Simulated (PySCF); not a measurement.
## Frequency calculation, with input and output: GaH$_{4}$ClO$_{2}$

The run: frequency calculation of GaH$_{4}$ClO$_{2}$. Method and program: PBE0-D3(BJ)/def2-SVPD harmonic vibrations by differences of gradients, gas phase (PySCF 2.14.0).

The geometry comes from this level: PBE0-D3(BJ)/def2-SVPD.

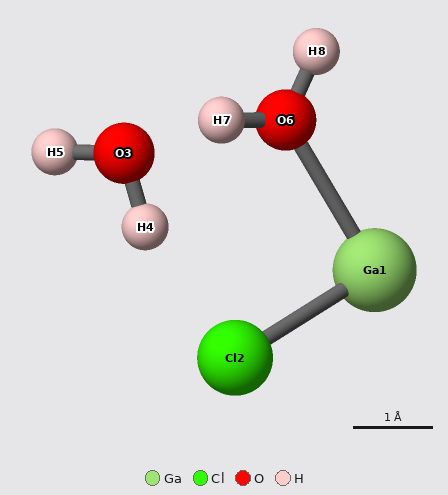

Figure 1. The structure (ball-and-stick view, seen at a tilt; atoms are numbered from 1 in the order of the input). Sticks mark near contacts. Bond lengths as drawn: Cl–Ga 2.37 Å, Ga–O 2.26 Å and H–O 0.96 to 1.00 Å.

**Results in brief**

```tsv
quantity	value
outcome	converged
total energy	−2536.962118 hartree
hardware	1 CPU thread, shared host
wall time	10 min
peak memory	0.69 GiB
```

**Input file**
```
{"job": {"kind": "irdft", "xc": "PBE0", "basis": "def2-SVPD", "disp": "d3bj", "grid": 2}, "charge": 0, "multiplicity": 1, "parts": [{"atoms": "0-1", "charge": 0, "multiplicity": 1}, {"atoms": "2-4", "charge": 0, "multiplicity": 1}, {"atoms": "5-7", "charge": 0, "multiplicity": 1}]}
Ga     1.259453     1.698737     0.319859
Cl     0.010565    -0.278635    -0.038540
O      2.505288    -1.965821    -0.691161
H      1.575165    -1.665055    -0.630169
H      2.570844    -2.704019    -0.077989
O      3.124073     0.444312     0.113429
H      3.050409    -0.505795    -0.179991
H      3.994303     0.786032    -0.107624
```

The first line tells a small driver script what to run in PySCF; the rest is the geometry in Å.

Launched with:
```bash
OMP_NUM_THREADS=1 python <driver script> task.json out
```

**Output**
```
coarse grid: 33984 points
cycle   1  E = -2536.8179333572  dE = -5.272e-01  |g| = 8.731e-01  |ddm| = 2.533e+00
cycle   2  E = -2536.6645049496  dE =  1.534e-01  |g| = 1.252e+00  |ddm| = 1.788e+00
cycle   3  E = -2536.9607511228  dE = -2.962e-01  |g| = 7.894e-02  |ddm| = 9.837e-01
cycle   4  E = -2536.9618104324  dE = -1.059e-03  |g| = 4.231e-02  |ddm| = 1.052e-01
cycle   5  E = -2536.9621560582  dE = -3.456e-04  |g| = 7.993e-03  |ddm| = 4.622e-02
cycle   6  E = -2536.9621678624  dE = -1.180e-05  |g| = 2.712e-03  |ddm| = 9.076e-03
cycle   7  E = -2536.9621693730  dE = -1.511e-06  |g| = 7.075e-04  |ddm| = 3.020e-03
final grid: 68944 points
cycle   8  E = -2536.9621180353  dE =  4.480e-08  |g| = 9.872e-04  |ddm| = 3.407e-03
cycle   9  E = -2536.9621178480  dE =  1.873e-07  |g| = 1.413e-03  |ddm| = 2.105e-03
cycle  10  E = -2536.9621182264  dE = -3.784e-07  |g| = 6.712e-05  |ddm| = 1.188e-03
cycle  11  E = -2536.9621182275  dE = -1.064e-09  |g| = 9.720e-06  |ddm| = 7.244e-05
cycle  12  E = -2536.9621182275  dE = -1.000e-11  |g| = 3.102e-06  |ddm| = 1.041e-05
```

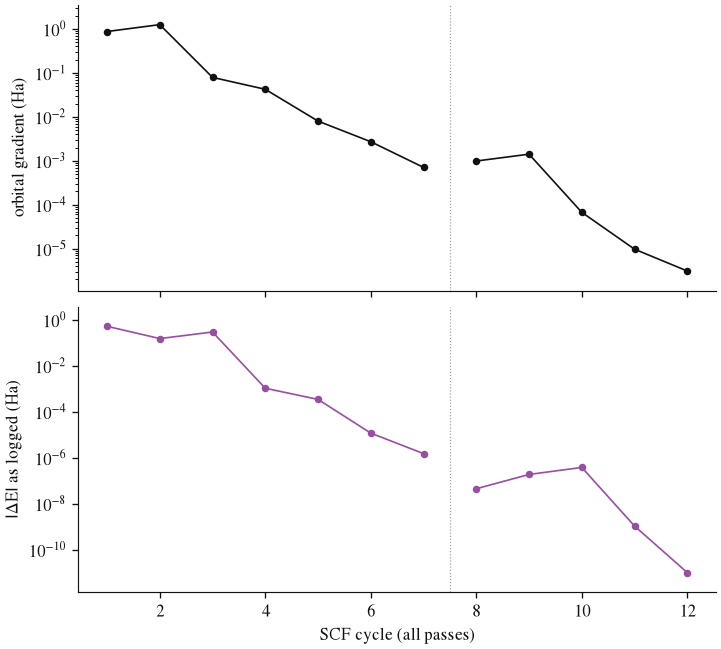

Figure 2. Convergence of the self-consistent field: orbital gradient and size of the energy change against the SCF cycle. The dotted line marks the change from a coarse to the final integration grid. The first 7 cycles use a coarse grid, the final grid takes over at cycle 8, and the field converges after 12 cycles in all.

```
converged SCF energy = -2536.9621182275

mode    cm-1     km/mol
  1      45.8      4.36
  2     118.5      8.08
  3     164.3     67.46
  4     189.8     28.72
  5     218.3     59.04
  6     276.5     61.79
  7     279.7     79.34
  8     324.7     18.18
  9     375.3     66.07
 10     547.1    204.86
 11     725.2     88.18
 12     927.7     69.13
 13    1592.1     88.69
 14    1629.1      8.10
 15    3197.5    871.93
 16    3580.4    670.76
 17    3926.2    121.46
 18    3932.6     99.58
```

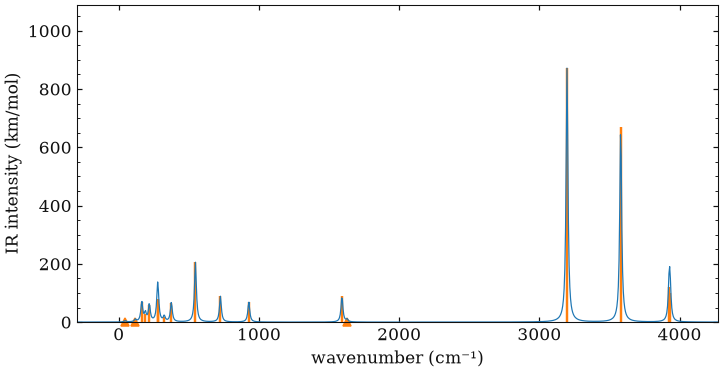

Figure 3. Harmonic infrared spectrum, unscaled: sticks (degenerate modes added up, dark ones marked on the axis) with a Lorentzian envelope of 16 cm⁻¹ full width, scaled to the tallest stick. 18 modes from 46 to 3933 cm⁻¹, none imaginary. The strongest line is at 3198 cm⁻¹ (872 km/mol).

Hardware: one thread of Arm Neoverse N1. The machine was shared with other jobs.
